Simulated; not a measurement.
## BP (honeycomb bilayer): band gap by G0W0 on PBEsol

Wanted: the gap of BP (honeycomb bilayer) with a many-body correction, and the time that it takes.

Program: an electronic-structure code. Level of theory: PBEsol, then G0W0 on it, plane waves, PAW. Results are calculated unless marked as measured.

In doubt: masses and optical values from hybrid runs of this build are listed as unsure (in some of the runs), which bears on the screening that GW takes from such a start.

## Step 1: The structure

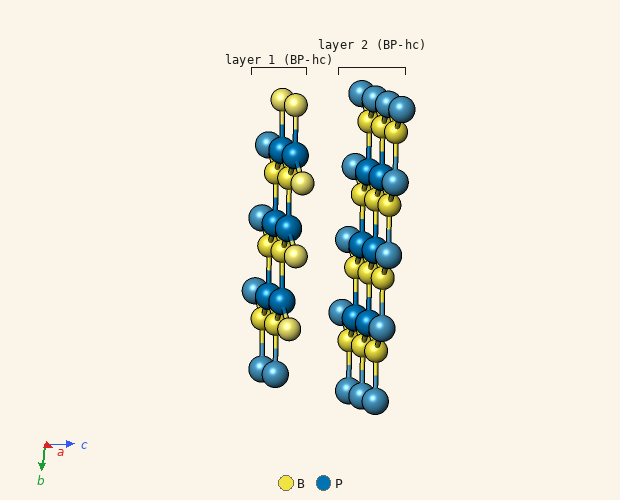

The cell as given, from the side, with the c axis across the page (boron yellow, phosphorus blue). 2×3×1 cells are drawn. Some periodic images of atoms are drawn too.

The cell holds 4 atoms: 2 B and 2 P. Its edges and angles: a = 3.192 Å, b = 3.192 Å, c = 30.200 Å, α = 90.0°, β = 90.0°, γ = 120.0°. Regions: layer 1 (BP-hc), 2 atoms (1 B and 1 P); layer 2 (BP-hc), 2 atoms (1 B and 1 P). Vacuum lies along c.

The structure was relaxed with PBEsol-D3(BJ). The runs that relaxed it are not among those shown. The Coulomb interaction is cut off across the vacuum.

The logs state that the PAW files were generated under PBE.

## Step 2: The PBEsol band structure

Levels along a band path and on the mesh show where this functional puts the band edges.

This step: DFT, PBEsol, plane waves, PAW; PAW set soft_1.

Input file input.yaml:

```yaml
crystal:
  lattice:
    - [3.1917572762, 0.0, 0.0]
    - [-1.5958786381, 2.7641428839, 0.0]
    - [0.0, 0.0, 30.2]
  atoms:
    - { symbol: B, position: [0.3333333333, 0.6666666667, 0.4431928281] }
    - { symbol: P, position: [0.6666666667, 0.3333333333, 0.4424602875] }
    - { symbol: B, position: [0.0, 0.0, 0.5575397125] }
    - { symbol: P, position: [0.3333333333, 0.6666666667, 0.5565501391] }
  periodic: [true, true, false]
kpoints:
  mp_grid: { grid: [9, 9, 1] }
  band_path:
    path:
      - [0, 0, 0]
      - [0.5, 0, 0]
      - [0.3333333333333, 0.3333333333333, 0]
      - [0, 0, 0]
    npoints: 10
hamiltonian:
  xc: pbesol
  pseudopotentials: { kind: paw, paw: { folder: soft_1 }, xc_functional: pbe }
scf:
  occupations: { method: fermi_dirac, width: 0.02 }
  n_extra_bands: 5
output:
  eigenvalues: true
  write_density: true
  write_potential: true
  elf: true
  volumetric_format: npy
```

Started as:

```sh
$ dft run input.yaml --threads 4 --pin off --max-ram 17510MiB --backend cpu --events-out ev --progress --plain --runs-dir out
```

Numbers of over 12 decimals in the logs are rounded to 6 here.

Log:

```text
scf.n_extra_bands = 5 over 8 filled bands (N_el = 16.0): the run solves 13 bands
Engine: dft, x86_64-unknown-linux-gnu
Pseudopotentials: kind: paw
Pseudopotential: B, paw, valence charge 3, recommended cutoff 420 eV (normal), soft_1/B.paw
Pseudopotential: P, paw, valence charge 5, recommended cutoff 420 eV (normal), soft_1/P.paw
Functional definition: PBEsol
  exchange = pbesol_x
  correlation = pbesol_c
Crystal: 4 atoms, lattice volume = 266.439 Å³
Basis set: ecut = 420 eV, 5273 PW (Γ)
Bands: 13, of which v1, the nominal top of the filled ones, is band 8 counted from 1 (7 counted from 0)
Symmetry: 6 space group operations
Space group: P3m1 (ITA 156), of the structure as read, at distance tolerance 6.4e-5 Å
k-points: 12 of 81 (time reversal used)
Non-local potential: B, projectors of the file, l = 0: 2, l = 1: 2, l = 2: 1
Non-local potential: P, projectors of the file, l = 0: 2, l = 1: 2, l = 2: 1
PAW form: soft (Blöchl's): semilocal exchange-correlation on the pseudo side does not see the compensation charge
PAW frozen core: B, regenerated for the run's functional, and the local potential with it (the file was generated under x = pbe(κ = 0.804, μ = 0.219515), c = pbe(β = 0.066725))
PAW frozen core: P, regenerated for the run's functional, and the local potential with it (the file was generated under x = pbe(κ = 0.804, μ = 0.219515), c = pbe(β = 0.066725))
PAW one-centre angular grid: B, 110 points (default); XC on 64 Gauss nodes
PAW one-centre angular grid: P, 110 points (default); XC on 64 Gauss nodes
Initial density: superposition of atomic densities (neutral atoms: chi_scale 0, normalization atom)
Initial wavefunctions: pseudopotential atomic-orbital guess
Functional: x = pbesol(κ = 0.804, μ = 0.123457), c = pbesol(β = 0.046)
SCF iter   1: F=—  HF=-1786.891983 eV  |F-HF|=—  |Δ(HF+E_count)|=         —  Δρ=3.91e-2  dr2=4.75e0  ethr=3.10e-3  ⟨swp⟩=14.2  Hψ=1998  notcnv=0
preconditioner: auto → LDOS  [metal: Δε(μ)=0.040 eV  Ē_g=10.780 eV  σ=0.020 eV  W_gap=0.47  n_scr=16 (ndim 8)  ℏωp=9.1 eV  f_vac=0.717  D(μ)=0.97/eV (n_scr^D=6)  β→1.0]
SCF iter   2: F=—  HF=-1786.185896 eV  |F-HF|=—  |Δ(HF+E_count)|=   7.06e-1  Δρ=2.64e-2  dr2=3.14e0  ethr=3.10e-3  ⟨swp⟩=5.6  Hψ=606  notcnv=0  defer=12
SCF iter   3: F=—  HF=-1785.279007 eV  |F-HF|=—  |Δ(HF+E_count)|=   9.07e-1  Δρ=3.75e-3  dr2=5.48e-2  ethr=3.10e-3  ⟨swp⟩=4.8  Hψ=526  notcnv=0  defer=11
SCF iter   4: F=—  HF=-1785.279613 eV  |F-HF|=—  |Δ(HF+E_count)|=   6.06e-4  Δρ=1.42e-3  dr2=3.94e-2  ethr=3.42e-4  ⟨swp⟩=4.0  Hψ=467  notcnv=0  defer=11
SCF iter   5: F=—  HF=-1785.275077 eV  |F-HF|=—  |Δ(HF+E_count)|=   4.54e-3  Δρ=7.33e-4  dr2=1.35e-2  ethr=2.47e-4  ⟨swp⟩=4.5  Hψ=354  notcnv=0  defer=11
SCF iter   6: F=—  HF=-1785.273553 eV  |F-HF|=—  |Δ(HF+E_count)|=   1.52e-3  Δρ=3.15e-4  dr2=1.81e-3  ethr=8.44e-5  ⟨swp⟩=2.8  Hψ=243  notcnv=0  defer=11
SCF iter   7: F=—  HF=-1785.273579 eV  |F-HF|=—  |Δ(HF+E_count)|=   2.60e-5  Δρ=8.72e-5  dr2=4.61e-5  ethr=1.13e-5  ⟨swp⟩=3.2  Hψ=341  notcnv=0  defer=11
SCF iter   8: F=—  HF=-1785.273595 eV  |F-HF|=—  |Δ(HF+E_count)|=   1.59e-5  Δρ=3.74e-5  dr2=7.09e-6  ethr=2.88e-7  ⟨swp⟩=3.5  Hψ=327  notcnv=0  defer=11
SCF iter   9: F=—  HF=-1785.273595 eV  |F-HF|=—  |Δ(HF+E_count)|=   4.01e-7  Δρ=1.77e-5  dr2=3.87e-6  ethr=4.43e-8  ⟨swp⟩=3.2  Hψ=300  notcnv=0  defer=11
SCF iter  10: F=—  HF=-1785.273595 eV  |F-HF|=—  |Δ(HF+E_count)|=   6.08e-7  Δρ=8.59e-6  dr2=7.78e-7  ethr=2.42e-8  ⟨swp⟩=2.7  Hψ=217  notcnv=0  defer=11
SCF iter  11: F=-1785.273595 eV  HF=-1785.273595 eV  |F-HF|=7.18e-8  |Δ(HF+E_count)|=   9.02e-8  Δρ=3.01e-6  dr2=9.32e-8  ethr=6.25e-10  ⟨swp⟩=13.8  Hψ=1270  notcnv=0
SCF 1 converged in 11 iterations: F = -1785.273595 eV  dr2 = 9.32e-8
  greatest PAW one-centre occupation: 0.767 electrons in one spin orbital (limit 2), on the P atom at site 3 (counted from 0), in its partial waves of l = 0
NSCF: frozen V_eff on 31 k-points
WARN: The output density's exchange-correlation potential varies sharply where the density is thin. Do not read a vacuum level from v_tot or v_xc, or from such a field of the output density. On a cell that repeats whose density bears no net charge and no dipole along the vacuum's axis use v_es (v_loc + v_h of the components); under efield.dipole_correction with no amplitude use v_es + v_field, which holds any externa [...]
SCF converged after 11 iterations
Free energy (F): -1785.273595 eV
Harris-Foulkes:  -1785.273595 eV  (|F-HF|=7.18e-8)
Internal energy: -1785.273595 eV  (E = F + TS)
E sigma→0 (E₀):  -1785.273595 eV
Fermi energy:    -4.838683 eV
--- Per-component energies (eV) ---
  E_band       = -180.230438
  E_kinetic    = 236.245437
  E_local      = -14620.550985  (includes V_loc(G=0)·N_el)
  E_nonlocal   = 81.906152
  E_hartree    = 7170.274652
  E_xc         = -208.589291
  E_vxc        = -197.688520  (∫ρ·V_xc dr)
  E_paw        = -1236.715488  (= ΣΔE_a)
  E_vpaw       = -20.698325  (= ΣTr[D̂ρ^β])
  E_aug_tail   = 0.000012  (compensation charges beyond the density's cutoff)
  E_ewald      = 6792.034301
  E_core_change = 0.121614  (= ΣΔE_core)
  E_smearing   = -0.000000  (= −TS)
  E_closure    = -0.000000  (closes the sum)
  Σ components = -1785.273595   (vs F -1785.273595, Δ=0.00e0)
--- Band table (eV; the first three rows and the last of 12) ---
  k-point 0: bands = [... 4 lower, -6.9162, -6.9162, -6.7254, -6.7254, -1.3270 (-1.3271°), -0.6377, -0.6377, -0.5363, ... 1 higher]
  k-point 1: bands = [... 4 lower, -7.8361, -7.6258, -7.2760, -7.0740, -1.1655 (-1.1656°), -0.9780 (-0.9780°), -0.7069 (-0.7070°), -0.2765, ... 1 higher]
  k-point 2: bands = [... 4 lower, -9.3696, -7.9816, -7.8251, -7.7661, -1.6921, -1.3593, -0.3851 (-0.3852°), 0.0931, ... 1 higher]
  k-point 11: bands = [... 4 lower, -11.6851, -11.4918, -5.6643, -5.1772, -4.5001, -3.8992, 0.8516, 1.2351, ... 1 higher]
  ° read free of the cell's end (the report's vacuum.weakly_bound_levels)
```

Elapsed: 2.1 s, on 4 threads of Intel Xeon 6975P-C (Granite Rapids), shared host; peak memory 0.51 GiB; 7.4 s of CPU time.

This step gave:

| Property | Result |
| --- | --- |
| filled bands | 8 |
| gap | 0.6771 eV |
| valence top at | K |
| conduction bottom at | K |
| least direct gap | 0.6771 eV |
| cell height | 30.2 Å |
| thickness between outer atoms | 3.475 Å |
| ionisation potential (top face) | 5.083 eV |
| electron affinity (top face) | 4.406 eV |

Over mesh and path the gap is 0.677 eV, direct, at k = (0.333, 0.333, 0.000). The program's warnings for this run: xc potential rough in thin density.

Electronic bands along the path, in eV, zero at the top of the highest nominally filled band; v1 is the highest filled band, c1 the lowest empty one:

```
point     v4     v3     v2     v1    c1    c2    c3    c4
    Γ  -1.74  -1.74  -1.55  -1.55  3.85  4.54  4.54  4.64
    M  -3.79  -3.56  -1.60  -0.89  1.31  1.72  2.64  3.04
    K  -6.51  -6.31  -0.49   0.00  0.68  1.28  6.03  6.41
    Γ  -1.74  -1.74  -1.55  -1.55  3.85  4.54  4.54  4.64
```

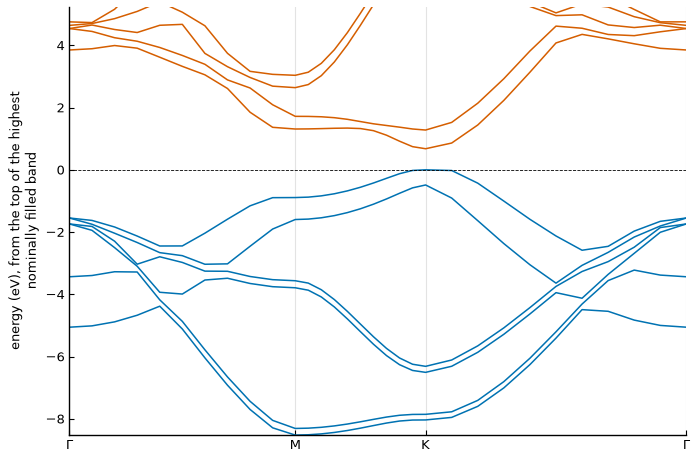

Electronic bands along the path; lines of filled and empty bands in two colours.

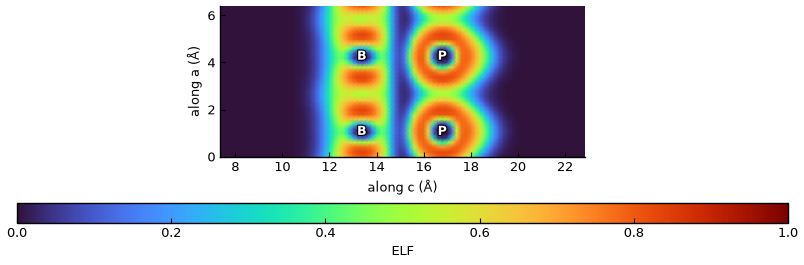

ELF in the ca plane at fractional y = 0.667, with atoms of B and P within 0.2 Å of it. It is the smooth field of the valence electrons, not physical close to the nuclei. The far vacuum is left out of the map.

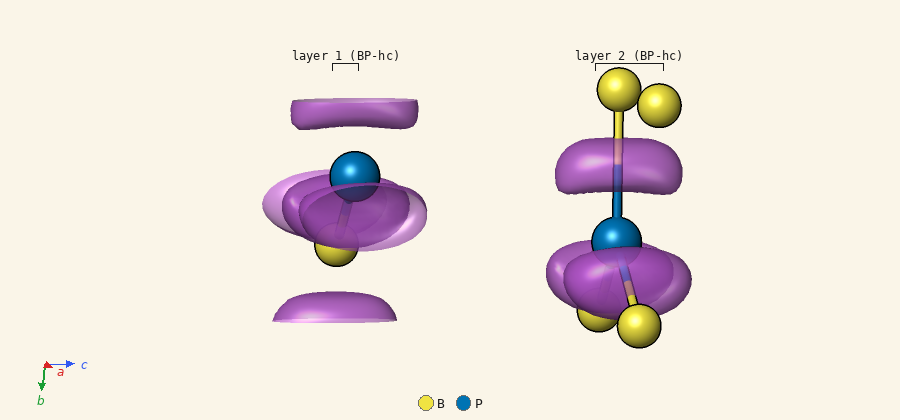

Surface of ELF = 0.85. Bonds to atoms that aren't drawn are left out.

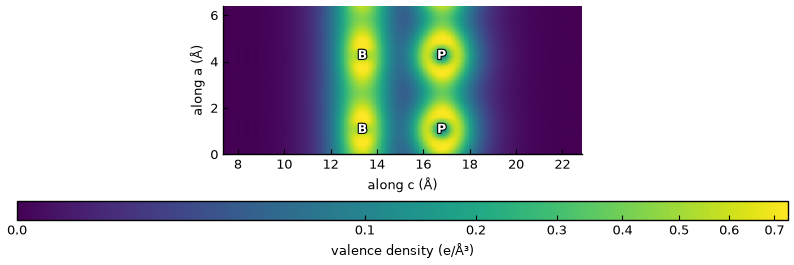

Valence density in the ca plane at fractional y = 0.667, with atoms of B and P within 0.2 Å of it. It is the smooth field of the valence electrons, not physical close to the nuclei. The colour scale is stretched toward low values. The far vacuum is left out of the map.

## Step 3: G0W0 on the 6×6×1 mesh

G0W0 replaces the xc potential by a self-energy built once from the orbitals of the start. Levels are corrected in the window of bands that the input names, at points of the mesh.

This step: G0W0 on PBEsol, plane waves, PAW; PAW set soft_1.

input.yaml, the sections that differ from step 2:

```yaml
kpoints:
  mp_grid: { grid: [6, 6, 1] }
scf:
  occupations: { method: fixed }
  convergence: { dr2_threshold: 1.0e-10 }
gw:
  n_empty_bands: 392
  ecut_chi: 75.0
  qp_bands: [v2, c2]
  qp_kpoints: band_edges
  screening: { model: contour_deformation }
# crystal, hamiltonian: as in step 2
# output: removed
```

Log:

```text
[...]
Crystal: 4 atoms, lattice volume = 266.439 Å³
Basis set: ecut = 420 eV, 5273 PW (Γ)
Bands: 12, of which v1, the nominal top of the filled ones, is band 8 counted from 1 (7 counted from 0)
[... 1 set-up line as in the run before ...]
[...]
k-points: 7 of 36 (time reversal used)
[...]
SCF iter   1: F=—  HF=-1786.865341 eV  |F-HF|=—  |Δ(HF+E_count)|=         —  Δρ=3.88e-2  dr2=4.66e0  ethr=3.10e-3  ⟨swp⟩=7.7  Hψ=695  notcnv=0  defer=11
[...]
SCF iter  15: F=-1785.257171 eV  HF=-1785.257171 eV  |F-HF|=4.37e-11  |Δ(HF+E_count)|=  2.55e-11  Δρ=1.16e-7  dr2=7.58e-11  ethr=1.00e-12  ⟨swp⟩=12.7  Hψ=675  notcnv=0
SCF 1 converged in 15 iterations: F = -1785.257171 eV  dr2 = 7.58e-11
[...]
NSCF: frozen V_eff on 7 k-points
G₀W₀ screening: q 1/7
[... further progress lines ...]
SCF converged after 15 iterations
Free energy (F): -1785.257171 eV
[...]
Internal energy: -1785.257171 eV  (E = F + TS)
E sigma→0 (E₀):  -1785.257171 eV
Fermi energy:    -5.127817 eV
[...]
--- Band table (eV; the first three rows and the last of 7) ---
  k-point 0: bands = [... 4 lower, -6.9708, -6.9708, -6.6709, -6.6709, -1.3382 (-1.3384°), -0.6878, -0.6878, -0.5303]
  k-point 1: bands = [... 4 lower, -8.4762, -8.1556, -7.6719, -7.3599, -1.4012 (-1.4012°), -1.0594 (-1.0594°), -0.7242, 0.0149]
  k-point 2: bands = [... 4 lower, -8.6404, -8.3852, -8.3197, -6.9084, -2.3672, -2.1617, -1.7622, -1.1353]
  k-point 6: bands = [... 4 lower, -11.7392, -11.4386, -5.6892, -5.1278, -4.5528, -3.8713, 0.8275, 1.2747]
  ° read free of the cell's end (the report's vacuum.weakly_bound_levels)
--- G₀W₀: contour deformation, 7 samples at zero and on the imaginary axis and 2 off it, 36 q-points, 392 empty bands' worth ---
  eigenvalues of the whole cell's RPA ε∞ on this k-mesh (on a slab, of 1 + 4πα/V) = 1.1796, 7.1347, 7.1347; static W/v taken at q = 0 is 0.347677
  gw.qp_kpoints: band_edges: 5 of 7 stored k-points solved, in 1 pass; an edge of the gap read off the rows below is read off those points alone
    valence top: of the k-points left out ik 2 came nearest to being solved in a further pass, in band 8 (counted from 1, as in the quasiparticle table): it holds the edge there only if its correction is more favourable than any solved in that band by at least 1.781 eV; those differ by 0.072 eV
    conduction bottom: of the k-points left out ik 2 came nearest to being solved in a further pass, in band 9 (counted from 1, as in the quasiparticle table): it holds the edge there only if its correction is more favourable than any solved in that band by at least 1.924 eV; those differ by 0.500 eV
  `?` marks the rows in doubt; gw_qp.tsv's column doubts and the gw_qp event give each row's grounds
    ik  band        ε_KS         Σx   Σc(E_QP)       V_xc       Z   E_QP_lin       E_QP  E_QP is
     0     7     -6.6709   -17.7933     2.3490   -15.1579  0.6539    -6.9712    -6.9573  root
     0     8     -6.6709   -17.7933     2.3490   -15.1579  0.6539    -6.9712    -6.9573  root
     0     9     -1.3382    -2.4541    -2.9260    -5.3730  0.7237    -1.3454    -1.3454  root
     0    10     -0.6878    -7.7771    -5.0111   -13.3093  0.6373    -0.0587    -0.1666  root ?
     1     7     -7.6719   -17.7768     2.5752   -14.9075  0.6377    -7.9809    -7.9661  root
     1     8     -7.3599   -17.7872     2.5536   -14.9326  0.6432    -7.6761    -7.6609  root
     1     9     -1.4012    -7.4927    -4.7638   -12.7493  0.6506    -0.8332    -0.9085  root ?
     1    10     -1.0594    -6.8675    -4.5442   -11.8702  0.6547    -0.5485    -0.6009  root ?
     3     7     -6.7856   -13.5987     1.4973   -11.8610  0.6310    -7.0365    -7.0260  root
     3     8     -6.0573   -13.3945     1.1169   -12.0456  0.6426    -6.2969    -6.2892  root
     3     9     -3.8840    -7.5617    -3.4631   -11.2678  0.6584    -3.6328    -3.6410  root
     3    10     -3.4444    -7.5988    -3.6255   -11.4949  0.6442    -3.1690    -3.1737  root
     5     7     -7.1155   -13.4466     1.6473   -11.5587  0.6236    -7.3648    -7.3561  root
     5     8     -5.8871   -13.5973     1.0275   -12.3388  0.6447    -6.1256    -6.1180  root
     5     9     -3.5890    -7.5060    -3.6191   -11.3918  0.6513    -3.3124    -3.3224  root
     5    10     -2.7939    -7.7587    -3.9785   -12.0190  0.6327    -2.5005    -2.5122  root
     6     7     -5.6892   -12.8924     0.4688   -12.2612  0.6543    -5.8548    -5.8515  root
     6     8     -5.1278   -13.6559     0.7224   -12.7049  0.6526    -5.3638    -5.3564  root
     6     9     -4.5528    -7.6197    -3.2023   -11.0764  0.6545    -4.2887    -4.2983  root
     6    10     -3.8713    -8.4137    -3.2082   -11.8558  0.6554    -3.6297    -3.6373  root
```

Wall time 47 s (4 threads); peak memory 3.2 GiB.

Numbers from this step:

| Property | Result |
| --- | --- |
| bands summed | 400 |
| plane waves in the screening matrix | 379 |
| q-points in the mesh | 36 |
| G0W0 gap over the corrected points | 1.058 eV |
| k of the valence top | 0.3333, 0.3333, 0 |
| k of the conduction bottom | 0.3333, 0.3333, 0 |
| starting gap on the mesh | 0.5750 eV |
| Z at the valence top | 0.6526 |
| Z at the conduction bottom | 0.6545 |
| least direct G0W0 gap over the corrected points | 1.058 eV |

Over 5 of 7 irreducible mesh points the G0W0 gap is 1.058 eV, direct, at k = (0.333, 0.333, 0.000). The PBEsol gap of this run on the mesh is 0.575 eV. The two states that bound the G0W0 gap lie that far apart at the start, so the correction of the gap is 1.058 − 0.575 = +0.483 eV. The start of this run differs from the step before in mesh (9×9×1 and 6×6×1). The program marks 3 of the 20 corrected levels as in doubt (energies apart, Σc rises), neither edge state among them.

Labels follow the order of the start: v1 is the top filled band, c1 the lowest empty one; levels that stay degenerate share a row, the window can cut a multiplet, doubted levels are not marked in this list, bands outside the window were not corrected, and the list may be a part of the corrected levels. Levels before and after the correction, in eV, zero at the valence-band top of each column:

```
           conduction bottom  valence top
Kohn-Sham               0.58         0.00
     G0W0               1.06         0.00
```

```
                        level  occupation  energy (eV)
Kohn-Sham  (0.333 0.333 0) v2           2       -0.561
Kohn-Sham  (0.333 0.333 0) v1           2        0.000
Kohn-Sham  (0.333 0.333 0) c1           0        0.575
Kohn-Sham  (0.333 0.333 0) c2           0        1.257
     G0W0  (0.333 0.333 0) v2           2       -0.495
     G0W0  (0.333 0.333 0) v1           2        0.000
     G0W0  (0.333 0.333 0) c1           0        1.058
     G0W0  (0.333 0.333 0) c2           0        1.719
```

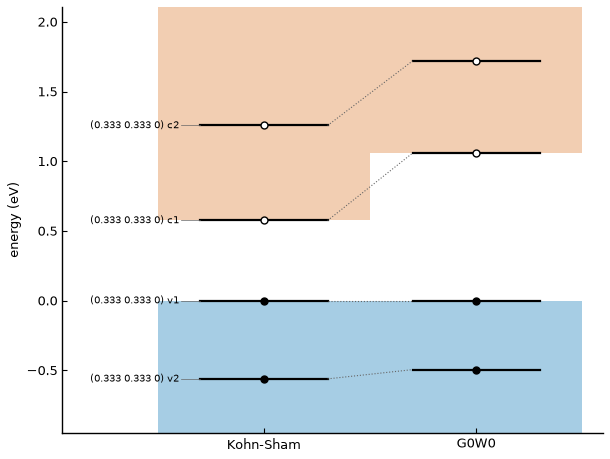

Levels before and after the correction. Shaded: valence and conduction bands. Filled marks are occupied levels, open marks empty ones.

The parts of the quasiparticle energy for the two states that bound the G0W0 gap, in eV on the run's own scale (QP = start + Σx + Σc − Vxc, with Σc at the quasiparticle energy):

```
             edge                      k  band   start       Σx      Σc      Vxc      Z      QP
      valence top  (0.333, 0.333, 0.000)     8  −5.128  −13.656   0.722  −12.705  0.653  −5.356
conduction bottom  (0.333, 0.333, 0.000)     9  −4.553   −7.620  −3.202  −11.076  0.654  −4.298
```

## Step 4: Side by side

Each gap is the least one over the points named; times are wall times on shared hosts, not benchmarks. A G0W0 time includes the run's own self-consistent start. Rows marked * are further runs, not shown as steps, whose inputs differ from the G0W0 step on the same start in the columns given; solver thresholds can differ too. Rows marked ? have an edge level that the program doubts.

```
        level   mesh       files, cutoff  bands summed, screening                          points  gap (eV)            valence top      conduction bottom  least direct gap (eV)   time
       PBEsol  9×9×1  soft_1 PAW, 420 eV                        -                   mesh and path     0.677  (0.333, 0.333, 0.000)  (0.333, 0.333, 0.000)                  0.677  2.1 s
G0W0@PBEsol*?  6×6×1  soft_1 PAW, 420 eV               166, 41 eV  5 of 7 irreducible mesh points     1.035  (0.333, 0.333, 0.000)  (0.333, 0.333, 0.000)                  1.035   10 s
  G0W0@PBEsol  6×6×1  soft_1 PAW, 420 eV               400, 75 eV  5 of 7 irreducible mesh points     1.058  (0.333, 0.333, 0.000)  (0.333, 0.333, 0.000)                  1.058   47 s
```

## Step 5: Outcome

| Property | Result |
| --- | --- |
| PBEsol gap over mesh and path | 0.677 eV, direct, at k = (0.333, 0.333, 0.000) |
| G0W0@PBEsol gap over 5 of 7 irreducible mesh points | 1.058 eV, direct, at k = (0.333, 0.333, 0.000) |
| GW settings | 6×6×1 mesh, 392 empty bands, screening to 75 eV, PAW set soft_1 files |
| known limits | finite bands, screening cutoff and k mesh; no spin-orbit coupling in G0W0 |

What this shows: Over 5 of 7 irreducible mesh points the G0W0 gap is 1.058 eV, direct, at k = (0.333, 0.333, 0.000). The PBEsol gap of this run on the mesh is 0.575 eV. The two states that bound the G0W0 gap lie that far apart at the start, so the correction of the gap is 1.058 − 0.575 = +0.483 eV. The valence state moves by −5.356 − (−5.128) = −0.228 eV and the conduction state by −4.298 − (−4.553) = +0.255 eV, on the run's own scale; how far single levels stand from their limit in bands is not shown. Both edges that PBEsol shows over mesh and path lie at k points where levels were corrected. Levels at other points were not corrected, so a lower G0W0 gap elsewhere in the zone is not ruled out. From 166 bands and 41 eV to 400 bands and 75 eV the gap moves by 1.058 − 1.035 = +0.023 eV; bands and screening cutoff rise together, so their parts are not told apart. Two runs can't test a law of convergence, so the limit is not known. G0W0 on other starts in this series, not shown as steps and not all at these settings: 1.454 eV on HSE06 (6×6×1, soft_1 PAW, 190 bands, 45 eV). For the G0W0 step: the program marks 3 of the 20 corrected levels as in doubt (energies apart, Σc rises), neither edge state among them. The G0W0 runs are scalar-relativistic. No pair of G0W0 runs that differ in the mesh alone is shown (6×6×1 is a supercell whose nearest images lie 19 Å apart), so the error from the mesh is not known here. G0W0 is shown with one set of atomic data (soft_1 PAW), so the error from the files is not known here.

[Paths, hosts, dates, memory and timing lines, banners, echoed tables and standing remarks are left out of the program output.]

[Logs are printed without paths, hosts, clocks, repeated set-up lines and the standing remarks that a program may print on its own settings, such as how far it seeks lower states.]

[Runs of the session that timed out or met a known fault of the program may be left out.]

[Cells called generated may have been cut or substituted from an entry of the Crystallography Open Database or the Materials Project.]

[Hosts, paths, dates, database ids (printed as entryN), source tags and the programs' standing remarks are cut or masked in the printed files.]
